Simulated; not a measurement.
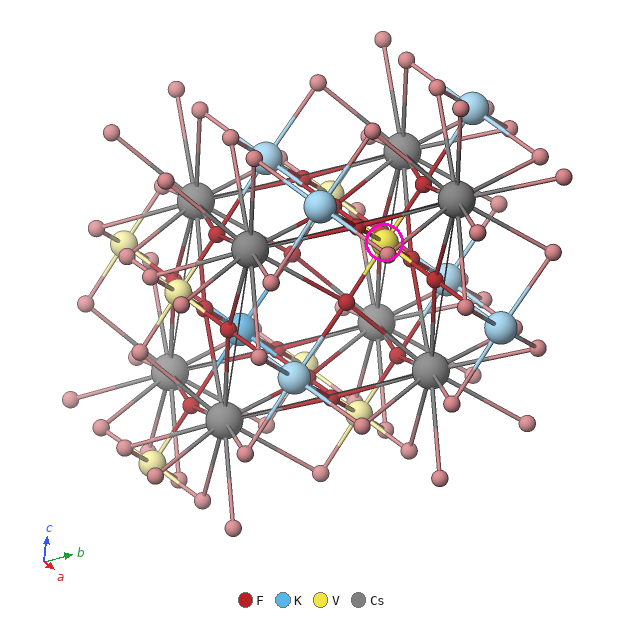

The image is a ball-and-stick drawing of a crystal, viewed slightly off an axis. Thin lines show the cell (the run's own, in a reduced setting), with boundary atoms drawn in all their periodic places. The bonded neighbours beyond the faces are included, in fainter colours.

Unit-cell dimensions: a = 6.412 Å, b = 6.521 Å, c = 6.527 Å, α = 60.94°, β = 62.11°, γ = 60.69°.

Question: Find the formula by counting the atoms in the cell.

Answer: CsKVF6. The cell holds 1 Cs, 1 K, 1 V, 6 F, counting shared atoms by their share.

Question: Look at the ringed atom: what is it and what does it bond to?

Answer: It is the only vanadium atom in the cell, bonded to six F in a distorted octahedral arrangement at about 1.9 to 2.1 Å.

Question: To which atoms is each F bonded?

Answer: Each F has two Cs, one K and one V in a distorted square planar arrangement (about 3.2 to 3.4 Å to Cs, 2.5 to 2.7 Å to K, 1.9 to 2.1 Å to V).

Question: What are the neighbours of K?

Answer: Six F in an octahedral arrangement at about 2.5 to 2.7 Å.

Question: How far does the bonding extend?

Answer: With all bonds counted the structure is a three-dimensional framework. Leaving out the bonds to Cs and K, what remains is separate VF6 groups.

Origin: a known structure type with a point defect put in, with the atoms shaken; unrelaxed. It was run through an electronic-structure code as a DFT input.

At this level of theory the cell isn't at rest (stretched, at -5 GPa and forces up to 0.8 eV/Å), so its distances can differ from those at equilibrium, the more so the softer the solid.

Cost: the run behind this (9 atoms in its input) took 42 s of wall time on 2 threads (processor not recorded). The program was a development build.
